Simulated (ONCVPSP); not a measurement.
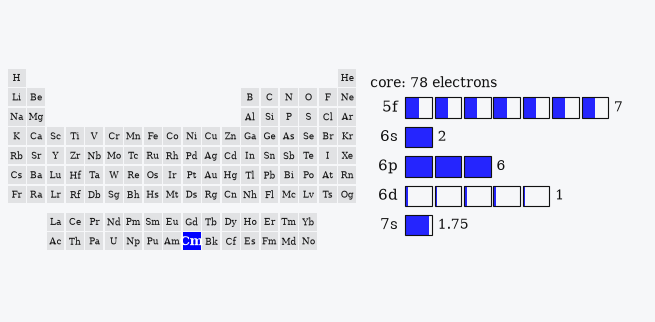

Left, the place of curium in the periodic table; right, the valence shells of the reference configuration: a box for each of the 2l + 1 orbitals, shaded by the share of the shell that is filled, with the electron count at the right. The shells are those of the unaltered input.

## Pseudopotential generation for Cm

Curium (Cm, Z = 96), core [Xe] 4f14 5d10, reference valence 5f7 6s2 6p6 6d1 7s1.75 (an ion of charge +0.25), valence charge 18. (This line and the method describe the unaltered input from which the odd one was made.) Computed at this level: ONCV potential, PBEsol, scalar-relativistic, made with ONCVPSP 4.0.1.

### The input
```
# ATOM AND REFERENCE CONFIGURATION
# atsym  z   nc   nv     iexc    psfile
  Cm 96.00   13    5  -116133      upf
#
#   n    l    f
    1    0    2.00
    2    0    2.00
    2    1    6.00
    3    0    2.00
    3    1    6.00
    3    2   10.00
    4    0    2.00
    4    1    6.00
    4    2   10.00
    4    3   14.00
    5    0    2.00
    5    1    6.00
    5    2   10.00
    5    3    7.00
    6    0    2.00
    6    1    6.00
    6    2    1.00
    7    0    1.75
#
# PSEUDOPOTENTIAL AND OPTIMIZATION
# lmax
    3
#
#   l,   rc,      ep,       ncon, nbas, qcut
    0    2.20    0.00    4    8    5.70
    1    2.80    0.00    4    7    1.00
    2    3.25    0.00    5   10    4.10
    3    1.00    0.00    4    7   10.80
#
# LOCAL POTENTIAL
# lloc, lpopt,  rc(5),   dvloc0
    4    3    0.95    2.00
#
# VANDERBILT-KLEINMAN-BYLANDER PROJECTORs
# l, nproj, debl
    0    2    2.40
    1    2    2.60
    2    1    1.80
    3    1    3.20
#
# MODEL CORE CHARGE
# icmod, fcfact, rcfact
    0    0.00    0.00
#
# LOG DERIVATIVE ANALYSIS
# epsh1, epsh2, depsh
   -4.00    5.00    0.02
#
# OUTPUT GRID
# rlmax, drl
    6.00    0.01
#
# TEST CONFIGURATIONS
# ncnf
    4
# nvcnf
#   n    l    f
    5
    5    3    7.00
    6    0    2.00
    6    1    6.00
    6    2    1.00
    7    0    2.00
#
    5
    5    3    7.00
    6    0    2.00
    6    1    6.00
    6    2    1.00
    7    0    1.00
#
    5
    5    3    7.00
    6    0    2.00
    6    1    6.00
    6    2    1.00
    7    0    0.00
#
    6
    5    3    7.00
    6    0    2.00
    6    1    6.00
    6    2    1.00
    7    0    0.00
    7    1    1.00
#
```

Run as:
```bash
oncvpsp.x < Cm.dat > Cm.out
```

### Output (extracts)
```
ONCVPSP  (Optimized Norm-Conservinng Vanderbilt PSeudopotential)
scalar-relativistic version 4.0.1

#   n    l    f        energy (Ha)
    1    0    2.00    -4.7386940E+03
    2    0    2.00    -9.0087964E+02
    2    1    6.00    -7.3583801E+02
    3    0    2.00    -2.3069802E+02
    3    1    6.00    -1.8539483E+02
    3    2   10.00    -1.4887965E+02
    4    0    2.00    -6.0374099E+01
    4    1    6.00    -4.5615877E+01
    4    2   10.00    -3.1733502E+01
    4    3   14.00    -1.7339911E+01
    5    0    2.00    -1.3810325E+01
    5    1    6.00    -9.1463705E+00
    5    2   10.00    -4.5007996E+00
    5    3    7.00    -3.0511854E-01
    6    0    2.00    -2.1170641E+00
    6    1    6.00    -1.0097064E+00
    6    2    1.00    -1.2479504E-01
    7    0    1.75    -2.1435835E-01

Reference configufation results
  iterations    30
  all-electron total energy (Ha)   -3.12181917D+04

Begin loop to  construct optimized pseudo wave functions
and semi-local pseudopoentials for all angular momenta

Calculating optimized projector #   1

 for l=   0

    Fraction of norm inside rc  0.962921
    Optimizing pswf for qcut=   5.69 a_B^-1,  ecut=  16.20 Ha
    Residual kinetic energy error=  2.73D-06 Ha

    Energy error per electron        Cutoff
         Ha          eV             Ha
         0.01000     0.27211        8.56
         0.00100     0.02721       11.39
         0.00010     0.00272       13.40
         0.00001     0.00027       15.15

Calculating optimized projector #   2

 for l=   0

    Fraction of norm inside rc  0.080610
    Optimizing pswf for qcut=   5.69 a_B^-1,  ecut=  16.20 Ha
    Residual kinetic energy error=  4.20D-06 Ha

    Energy error per electron        Cutoff
         Ha          eV             Ha
         0.01000     0.27211        6.97
         0.00100     0.02721       10.81
         0.00010     0.00272       13.29
         0.00001     0.00027       15.63

   Wellstate for l =  1  n =  9
     eigenvalue =   1.5903
     asymptotic potential =   2.0903
     half-point radius =  5.6812

Calculating optimized projector #   1

 for l=   1

    Fraction of norm inside rc  0.957926
    Optimizing pswf for qcut=   1.00 a_B^-1,  ecut=   0.50 Ha
    Residual kinetic energy error=  8.95D-01 Ha

    Energy error per electron        Cutoff
         Ha          eV             Ha
         0.01000     0.27211       11.89
         0.00100     0.02721       17.77
         0.00010     0.00272       20.52
         0.00001     0.00027       28.37

Calculating optimized projector #   2

 for l=   1

    Fraction of norm inside rc  0.165103
    Optimizing pswf for qcut=   1.00 a_B^-1,  ecut=   0.50 Ha
    Residual kinetic energy error=  8.97D-01 Ha

    Energy error per electron        Cutoff
         Ha          eV             Ha
         0.01000     0.27211        4.34
         0.00100     0.02721        7.58
         0.00010     0.00272       21.38
         0.00001     0.00027       26.98

Calculating optimized projector #   1

 for l=   2

    Fraction of norm inside rc  0.634937
    Optimizing pswf for qcut=   4.10 a_B^-1,  ecut=   8.42 Ha
    Residual kinetic energy error=  2.84D-06 Ha

    Energy error per electron        Cutoff
         Ha          eV             Ha
         0.01000     0.27211        4.04
         0.00100     0.02721        5.58
         0.00010     0.00272        6.78
         0.00001     0.00027        7.85

Calculating optimized projector #   1

 for l=   3

    Fraction of norm inside rc  0.400662
    Optimizing pswf for qcut=  10.78 a_B^-1,  ecut=  58.13 Ha
    Residual kinetic energy error=  9.83D-03 Ha

    Energy error per electron        Cutoff
         Ha          eV             Ha
         0.01000     0.27211       58.14
         0.00100     0.02721      164.16
         0.00010     0.00272      201.63
         0.00001     0.00027      265.35

Construct Vanderbilt / Kleinmman-Bylander projectors

B matrix Hermiticity error, ll=   0
   1   2    2.1837E-04

  Orthonormal projector coefficients  1.5794E+01  1.3738E+00

B matrix Hermiticity error, ll=   1
   1   2    2.4286E-04

  Orthonormal projector coefficients  9.7312E+00 -5.7498E+00

Pseudoatom total energy  -94.813811

Diagnostic tests using Vanderbilt-Kleinman-Bylander pseudopotentials
  1 or more projectors used as specified by nproj input data

   l    rcore       rmatch      e in        delta e   norm test  slope test

   0   2.2076235   2.2746517  -2.1170641   0.0000018   1.0001870   1.0001777
   0   2.2076235   2.2746517  -0.2143583   0.0000019   1.0000294   1.0000237

   1   2.8044276   2.8895761  -1.0097064  -0.0000006   1.0001272   1.0001244
   1   2.8044276   2.8895761   1.5902936   0.0000062   1.0001011   1.0001011

   2   3.2568200   3.3557041  -0.1247950  -0.0000001   1.0000001   1.0000021

   3   1.0022857   1.0327173  -0.3051185   0.0001786   1.0000539   0.9999419

 Testing for bound ghosts
   n   l    E NL Schr. Eq   E Basis Diag.   E Cutoff

       0                       -7.832690     54.38  WARNING - GHOST(-)
   1   0       -2.117062       -2.117055     54.38
   2   0       -0.214356       -0.195762     54.38

       1                       -8.635866     28.58  WARNING - GHOST(-)
   2   1       -1.009707       -1.009663     28.58

       2                       -0.570336     41.77  WARNING - GHOST(-)
   3   2       -0.124795       -0.124259     41.77

   4   3       -0.304940       -0.276208    213.86

 Testing for highly-localized positive-energy ghosts
       l    <radius>/rc     E Basis Diag.   E Cutoff

Test configuration 0

   n   l     f        eae           eps        diff
   1   0  2.0000-4738.69403624
   2   0  2.0000 -900.87963571
   2   1  6.0000 -735.83800545
   3   0  2.0000 -230.69802198
   3   1  6.0000 -185.39482829
   3   2 10.0000 -148.87965105
   4   0  2.0000  -60.37409899
   4   1  6.0000  -45.61587679
   4   2 10.0000  -31.73350161
   4   3 14.0000  -17.33991118
   5   0  2.0000  -13.81032530
   5   1  6.0000   -9.14637050
   5   2 10.0000   -4.50079961
   5   3  7.0000   -0.30511854   -0.30493989    1.79D-04
   6   0  2.0000   -2.11706405   -2.11706224    1.81D-06
   6   1  6.0000   -1.00970638   -1.00970695   -5.70D-07
   6   2  1.0000   -0.12479504   -0.12479511   -7.15D-08
   7   0  1.7500   -0.21435835   -0.21435650    1.85D-06

    Total energies and differences
      AE_ref= -3.12181917D+04  AE_tst= -3.12181917D+04  dif=  0.00D+00
      PS_ref= -9.48138106D+01  PS_tst= -9.48138106D+01  dif=  1.85D-13
      PSP excitation error= -1.85D-13

Test configuration 1

   n   l     f        eae           eps        diff
   1   0  2.0000-4738.63887211
   2   0  2.0000 -900.82468388
   2   1  6.0000 -735.78305226
   3   0  2.0000 -230.64311830
   3   1  6.0000 -185.33992419
   3   2 10.0000 -148.82475548
   4   0  2.0000  -60.31917349
   4   1  6.0000  -45.56095075
   4   2 10.0000  -31.67857939
   4   3 14.0000  -17.28499420
   5   0  2.0000  -13.75540701
   5   1  6.0000   -9.09144653
   5   2 10.0000   -4.44587573
   5   3  7.0000   -0.25019094   -0.24986960    3.21D-04
   6   0  2.0000   -2.06200765   -2.06192546    8.22D-05
   6   1  6.0000   -0.95460792   -0.95458216    2.58D-05
   6   2  1.0000   -0.07467293   -0.07469147   -1.85D-05
   7   0  2.0000   -0.16750580   -0.16749184    1.40D-05

    Total energies and differences
      AE_ref= -3.12181917D+04  AE_tst= -3.12182394D+04  dif= -4.77D-02
      PS_ref= -9.48138106D+01  PS_tst= -9.48615009D+01  dif= -4.77D-02
      PSP excitation error=  2.84D-05

Test configuration 2

   n   l     f        eae           eps        diff
   1   0  2.0000-4738.87672024
   2   0  2.0000 -901.06152345
   2   1  6.0000 -736.01989973
   3   0  2.0000 -230.87962142
   3   1  6.0000 -185.57642766
   3   2 10.0000 -149.06123075
   4   0  2.0000  -60.55577193
   4   1  6.0000  -45.79755183
   4   2 10.0000  -31.91516258
   4   3 14.0000  -17.52154223
   5   0  2.0000  -13.99195052
   5   1  6.0000   -9.32802733
   5   2 10.0000   -4.68248798
   5   3  7.0000   -0.48667516   -0.48704147   -3.66D-04
   6   0  2.0000   -2.29928452   -2.29957835   -2.94D-04
   6   1  6.0000   -1.19158165   -1.19169871   -1.17D-04
   6   2  1.0000   -0.28912143   -0.28905379    6.76D-05
   7   0  1.0000   -0.36441904   -0.36447032   -5.13D-05

    Total energies and differences
      AE_ref= -3.12181917D+04  AE_tst= -3.12179756D+04  dif=  2.16D-01
      PS_ref= -9.48138106D+01  PS_tst= -9.45975170D+01  dif=  2.16D-01
      PSP excitation error= -1.43D-04

Test configuration 3

   n   l     f        eae           eps        diff
   1   0  2.0000-4739.15247856
   2   0  2.0000 -901.33580099
   2   1  6.0000 -736.29419007
   3   0  2.0000 -231.15318463
   3   1  6.0000 -185.84998750
   3   2 10.0000 -149.33477541
   4   0  2.0000  -60.82945318
   4   1  6.0000  -46.07123568
   4   2 10.0000  -32.18882011
   4   3 14.0000  -17.79512761
   5   0  2.0000  -14.26549232
   5   1  6.0000   -9.60163690
   5   2 10.0000   -4.95619547
   5   3  7.0000   -0.75972138   -0.76121344   -1.49D-03
   6   0  2.0000   -2.57384479   -2.57476414   -9.19D-04
   6   1  6.0000   -1.46419433   -1.46460345   -4.09D-04
   6   2  1.0000   -0.53293382   -0.53279411    1.40D-04

    Total energies and differences
      AE_ref= -3.12181917D+04  AE_tst= -3.12175049D+04  dif=  6.87D-01
      PS_ref= -9.48138106D+01  PS_tst= -9.41264859D+01  dif=  6.87D-01
      PSP excitation error= -5.30D-04

Test configuration 4

   n   l     f        eae           eps        diff
   1   0  2.0000-4738.93358369
   2   0  2.0000 -901.11782570
   2   1  6.0000 -736.07617254
   3   0  2.0000 -230.93569895
   3   1  6.0000 -185.63250094
   3   2 10.0000 -149.11730212
   4   0  2.0000  -60.61200077
   4   1  6.0000  -45.85378710
   4   2 10.0000  -31.97139012
   4   3 14.0000  -17.57773482
   5   0  2.0000  -14.04822885
   5   1  6.0000   -9.38435364
   5   2 10.0000   -4.73890512
   5   3  7.0000   -0.54290493   -0.54382543   -9.20D-04
   6   0  2.0000   -2.35670564   -2.35716745   -4.62D-04
   6   1  6.0000   -1.24764416   -1.24781411   -1.70D-04
   6   2  1.0000   -0.33139936   -0.33121435    1.85D-04
   7   1  1.0000   -0.23016456   -0.23029567   -1.31D-04

    Total energies and differences
      AE_ref= -3.12181917D+04  AE_tst= -3.12178096D+04  dif=  3.82D-01
      PS_ref= -9.48138106D+01  PS_tst= -9.44315122D+01  dif=  3.82D-01
      PSP excitation error= -1.39D-04
```

### Outcome

- outcome: generated, with a ghost state
- ghost flags of the generator: 3 GHOST(-), 0 GHOST(+)
- largest excitation error printed: 14 meV
- hardware: 1 CPU thread, shared host
- wall time: 5.6 s

### What is odd here

One thing in this input was made odd on purpose: qcut of l = 1 set to 1.00. The program ran to the end. The all-electron atom is untouched: its total energy equals that from the unaltered input (−31218.1917 Ha). The pseudo-atom's total energy moves by +1.9 Ha, so the potential, or the configuration in which it is tested, is another one. The unaltered input has a GHOST(-) flag too. The potential has a bound ghost state, so it can't be used as it stands.
